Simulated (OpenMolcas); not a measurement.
# triplet TiO2: levels of theory compared

Aim: a comparison of 5 runs (UHF/STO-3G, U-r2SCAN/aug-cc-pVDZ, U-revPBE/aug-cc-pVDZ, UBHLYP/aug-cc-pVDZ, UBLYP/aug-cc-pVDZ) of triplet TiO2. 

The results are computed with OpenMolcas 26.06.

### Step 1. The structure to begin with

TiO2: 3 atoms, total charge 0, spin state triplet. As SMILES of the parent species, `[O]=[Ti]=[O]`. The coordinates come from a PBE0-D4/def2-TZVP relaxation. That shape belongs to the parent species and isn't relaxed for this state.

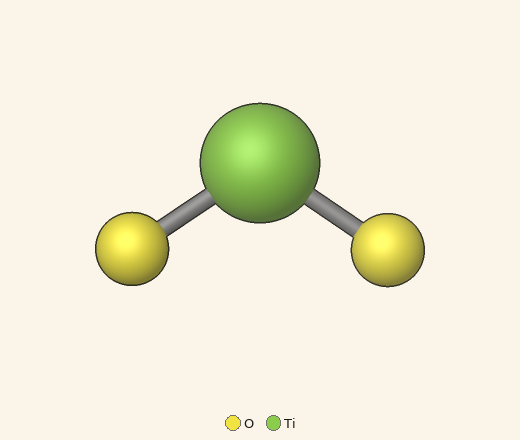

Viewed from a chosen angle; oxygen yellow, titanium green.

### Step 2. The energy at UHF/STO-3G (run 1)

Input file calc.input:

```
* O2Ti Hartree-Fock
&gateway
baslib=$CurrDir
coord
3
angstrom
O        0.921000       0.928800       0.444600
Ti       0.135000      -0.492000       0.331600
O       -1.056100      -0.436800      -0.776200
basis=STO-3G
group=NoSym
&seward
&scf
uhf
spin=3
thresholds=1e-10 1e-07 1e-07 1e-05
prorbitals=1 2
```

The basis set STO-3G is read from a file made from the Basis Set Exchange's data (not shown).

Command:

```console
$ export MOLCAS_MEM=1860
$ pymolcas calc.input > calc.log
```

What it wrote:

```text
--- Start Module: gateway ---
[...]
--- Stop Module: gateway /rc=_RC_ALL_IS_WELL_ ---
--- Start Module: seward ---
[...]
      Basis functions           28
--- Stop Module: seward /rc=_RC_ALL_IS_WELL_ ---
[...]
--- Start Module: scf ---
[...]
       Convergence after 110 Iterations
[...]
::    Total SCF energy                               -987.4770626028
[...]
      Total spin, S                                     1.0535778864
[...]
      Total electronic charge=   38.000000
      Total            charge=   -0.000000
[...]
      Dipole Moment (debye):
      Origin of the operator (angstrom)=    0.0539   -0.1967    0.1325
                   X=  6.3366E-01               Y= -2.2099E+00               Z=  1.5141E+00           Total=  2.7528E+00
      Quadrupole Moment (debye*angstrom):
[...]
--- Stop Module: scf /rc=_RC_ALL_IS_WELL_ ---
[...]
```

It took 7.8 s on 1 thread of Arm Neoverse N1, shared host; peak memory 0.37 GiB.

### Step 3. A single-point energy at U-r2SCAN/aug-cc-pVDZ (run 2)

Input file struct.xyz:

```xyz
3

O      0.921000     0.928800     0.444600
Ti     0.135000    -0.492000     0.331600
O     -1.056100    -0.436800    -0.776200
```

Input file run.input:

```
&GATEWAY
  BASLIB=$CurrDir
  COORD=struct.xyz
  BASIS=aug-cc-pVDZ
  GROUP=NoSym

&SEWARD
  GRIDINPUT
  Grid=UltraFine
  End of Grid

&SCF
  UHF
  SPIN=3
  KSDFT=2
  1.0 MGGA_X_R2SCAN
  1.0 MGGA_C_R2SCAN
  THRESHOLDS=1e-10 1e-07 1e-07 1e-05
  PRORBITALS=1 2
```

The basis set aug-cc-pVDZ is read from a file made from the Basis Set Exchange's data (not shown).

Command:

```console
$ export MOLCAS_MEM=1860
$ pymolcas run.input > run.log
```

What it wrote:

```text
--- Start Module: gateway ---
[...]
--- Stop Module: gateway /rc=_RC_ALL_IS_WELL_ ---
--- Start Module: seward ---
[...]
      Basis functions          105
--- Stop Module: seward /rc=_RC_ALL_IS_WELL_ ---
[...]
--- Start Module: scf ---
[...]
       Convergence after  25 Iterations
[...]
::    Total KS-DFT energy                            -999.8227453381
[...]
      Total spin, S                                     1.0059119581
[...]
      Total electronic charge=   38.000000
      Total            charge=   -0.000000
[...]
      Dipole Moment (debye):
      Origin of the operator (angstrom)=    0.0539   -0.1967    0.1325
                   X=  8.0267E-01               Y= -2.9235E+00               Z=  1.9707E+00           Total=  3.6159E+00
      Quadrupole Moment (debye*angstrom):
[...]
--- Stop Module: scf /rc=_RC_ALL_IS_WELL_ ---
[...]
```

It took 2.4 min on 1 thread of Arm Neoverse N1, shared host; peak memory 0.6 GiB.

### Step 4. The energy at U-revPBE/aug-cc-pVDZ (run 3)

Input file mol.inp:

```
>>> EXPORT MOLCAS_PRINT=2
&GATEWAY
BasLib = $CurrDir
Coord
3
angstrom
O        0.921000       0.928800       0.444600
Ti       0.135000      -0.492000       0.331600
O       -1.056100      -0.436800      -0.776200
Basis = aug-cc-pVDZ
Group = NoSym
&SEWARD
GridInput
Grid=UltraFine
End of Grid
&SCF
UHF
Spin = 3
KSDFT = revPBE
Thresholds = 1e-10 1e-07 1e-07 1e-05
PrOrbitals = 1 2
```

The basis set aug-cc-pVDZ is read from a file made from the Basis Set Exchange's data (not shown).

Command:

```console
$ export MOLCAS_MEM=1860
$ pymolcas mol.inp > mol.log
```

What it wrote:

```text
--- Start Module: gateway ---
[...]
--- Stop Module: gateway /rc=_RC_ALL_IS_WELL_ ---
--- Start Module: seward ---
[...]
      Basis functions          105
--- Stop Module: seward /rc=_RC_ALL_IS_WELL_ ---
[...]
--- Start Module: scf ---
[...]
       Convergence after  28 Iterations
[...]
::    Total KS-DFT energy                            -999.7935092767
[...]
      Total spin, S                                     1.0025975374
[...]
      Total electronic charge=   38.000000
      Total            charge=   -0.000000
[...]
      Dipole Moment (debye):
      Origin of the operator (angstrom)=    0.0539   -0.1967    0.1325
                   X=  6.9066E-01               Y= -2.5162E+00               Z=  1.6959E+00           Total=  3.1120E+00
      Quadrupole Moment (debye*angstrom):
[...]
--- Stop Module: scf /rc=_RC_ALL_IS_WELL_ ---
[...]
```

Run time: 1.8 min. Hardware: 1 thread of Arm Neoverse N1, shared host; peak memory 0.6 GiB.

Run 4 isn't shown in full; the table further down has it.

### Step 5. The energy at UBLYP/aug-cc-pVDZ (run 5)

Input file calc.input:

```
&GATEWAY
 BASLIB
 $CurrDir
 BASISSET
 O.aug-cc-pVDZ....
 O1 0.921000 0.928800 0.444600 angstrom
 O3 -1.056100 -0.436800 -0.776200 angstrom
 End of Basis
 BASISSET
 Ti.aug-cc-pVDZ....
 Ti2 0.135000 -0.492000 0.331600 angstrom
 End of Basis

&SEWARD
 GRIDINPUT
 Grid=UltraFine
 End of Grid

&SCF
 UHF
 SPIN
 3
 KSDFT
 BLYP
 THRESHOLDS
 1e-10 1e-07 1e-07 1e-05
 PRORBITALS
 1 2
```

The basis set aug-cc-pVDZ is read from a file made from the Basis Set Exchange's data (not shown).

Command:

```console
$ export MOLCAS_MEM=1860
$ pymolcas calc.input > calc.log
```

What it wrote:

```text
--- Start Module: gateway ---
[...]
--- Stop Module: gateway /rc=_RC_ALL_IS_WELL_ ---
--- Start Module: seward ---
[...]
      Basis functions          105
--- Stop Module: seward /rc=_RC_ALL_IS_WELL_ ---
[...]
--- Start Module: scf ---
[...]
       Convergence after  30 Iterations
[...]
::    Total KS-DFT energy                            -999.9560294325
[...]
      Total spin, S                                     1.0025517534
[...]
      Total electronic charge=   38.000000
      Total            charge=   -0.000000
[...]
      Dipole Moment (debye):
      Origin of the operator (angstrom)=    0.0539   -0.1967    0.1325
                   X=  6.8169E-01               Y= -2.4836E+00               Z=  1.6739E+00           Total=  3.0716E+00
      Quadrupole Moment (debye*angstrom):
[...]
--- Stop Module: scf /rc=_RC_ALL_IS_WELL_ ---
[...]
```

Run time: 1.9 min. Hardware: 1 thread of Arm Neoverse N1, shared host; peak memory 0.6 GiB.

### Step 6. The series

```tsv
run	level	integration grid	energy (Eh)	dipole moment (D)	HOMO energy (eV)	⟨S²⟩	wall time
1	UHF/STO-3G	–	-987.477063	2.75	-5.54	2.164	7.8 s
2	U-r2SCAN/aug-cc-pVDZ	UltraFine	-999.822745	3.62	-4.51	2.018	2.4 min
3	U-revPBE/aug-cc-pVDZ	UltraFine	-999.793509	3.11	-4.21	2.008	1.8 min
4	UBHLYP/aug-cc-pVDZ	UltraFine	-999.777166	4.92	-6.46	2.078	2.3 min
5	UBLYP/aug-cc-pVDZ	UltraFine	-999.956029	3.07	-4.18	2.008	1.9 min
```

### Step 7. Outcome

| quantity | value |
| --- | --- |
| run 5: total energy | -999.95603 Eh |
| run 5: dipole moment | 3.07 D |
| run 5: HOMO energy (highest over α and β) | -4.18 eV |
| run 5: ⟨S²⟩ | 2.008 |

What this shows: The dipole moment (its size) runs from 2.75 D (UHF/STO-3G) to 4.92 D (UBHLYP/aug-cc-pVDZ). The two ends differ in method and basis. Totals of different functionals can't be ranked against each other. In run 1 the basis is minimal, so the values are rough. Spin contamination of the reference: run 1 ⟨S²⟩ = 2.16. All runs together took 8.5 min, the longest 2.4 min.
